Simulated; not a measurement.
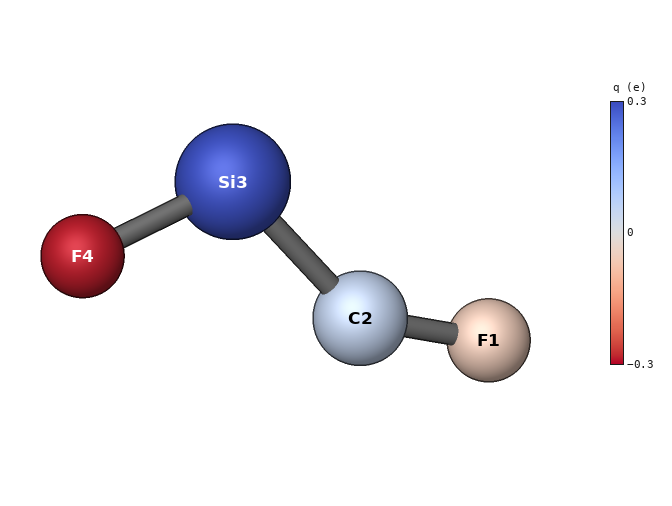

Atoms are coloured by their Mulliken charges. The geometry was computed by an optimisation with PBE0-D4/def2-TZVP. No frequency run is at hand to confirm it as a minimum. Level of theory: RKS PBE0-D4/def2-TZVP.

List the Mulliken charges.

| atom | value (e) |
| --- | --- |
| F1 | −0.05 |
| C2 | 0.05 |
| Si3 | 0.29 |
| F4 | −0.29 |

Mulliken values depend strongly on the basis set and can even reverse the polarity of a bond.

Time and hardware: the PBE0-D4/def2-TZVP run behind this (4 atoms in its input) took 15 s of wall time on 2 threads of Arm Neoverse V1. The host was shared, and the program was a development build.
